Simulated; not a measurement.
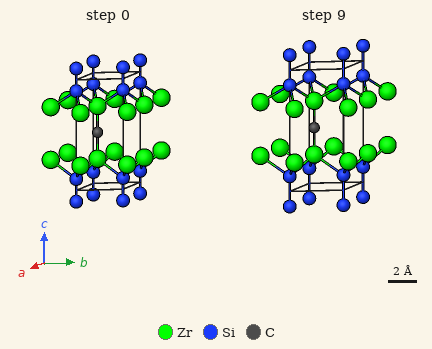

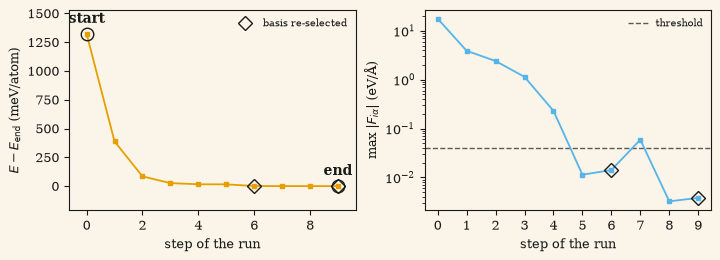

First and last geometry of a relaxation of crystalline Zr₂Si₂C (a generated structure, set up in P-6m2) (coarse preliminary run), with the history of the run. Style: ball-and-stick. Shown: the cell of the calculation, slightly off an axis.

Theory: DFT PBE, scalar-relativistic, plane waves, PAW. Settings: plane-wave cutoff 420 eV; k-point mesh 6 × 6 × 2; occupations gaussian; smearing width 0.1 eV; no spin polarisation; cell and atoms relaxed; force threshold 0.04 eV/Å; at most 70 steps.

What do the curves and the structures tell?

It converged. After 7 accepted moves (9 points after the start) the energy has fallen by 1322 meV per atom. The largest force component goes from 18 to 0.0038 eV/Å. The pressure goes from 52.52 to 0.00 GPa. The SCF was repeated twice at an unchanged geometry on a basis and grid sized afresh for the cell, which shifted the energy by 14.5 meV per atom at most. The largest moves relative to the cell, 0.20 Å, are those of Si atoms. Largest moves by element: Si 0.20 Å, Zr 0.15 Å. C stays in place. The drawn cell changes as follows: a = b 3.481 → 3.998 Å (+14.9 %), c 8.234 → 9.027 Å (+9.6 %); the volume changes by +44.6 %. Some distances before and after: Si–Si 1.680 → 2.244 Å, Zr–Zr 3.481 → 3.998 Å, Si–Zr 2.401 → 2.695 Å, C–Zr 1.963 → 2.000 Å. Bond angles that change, for instance: Zr–Si–Zr 92.9° → 95.8°, Si–Zr–Si 92.9° → 95.8°, Si–Zr–C 123.2° → 121.1°. The space group stays P-6m2 (No. 187). The run took 11 s on 1 thread of AMD EPYC 9R45 96-Core Processor (Zen 5), on a shared host, peak memory 0.39 GiB.

| step | E − E(0), meV/atom | largest force component, eV/Å | pressure, GPa | volume, Å³/atom | note |
| --- | --- | --- | --- | --- | --- |
| 0 | 0.00 | 17.6723 | 52.52 | 17.279 |  |
| 1 | -934.25 | 3.8964 | 24.96 | 19.131 |  |
| 2 | -1237.66 | 2.4085 | 7.01 | 21.999 |  |
| 3 | -1296.06 | 1.1399 | 1.67 | 23.827 |  |
| 4 | -1306.18 | 0.2301 | -0.06 | 24.668 |  |
| 5 | -1306.76 | 0.0113 | -0.02 | 24.527 |  |
| 6 | -1321.26 | 0.0142 | 0.55 | 24.527 | same geometry, new basis |
| 7 | -1321.90 | 0.0591 | -0.01 | 24.892 |  |
| 8 | -1321.98 | 0.0032 | 0.00 | 24.990 |  |
| 9 | -1322.14 | 0.0038 | 0.00 | 24.990 | same geometry, new basis |

Limits of the set-up: the k-point mesh may be coarse for a cell with partly filled bands.
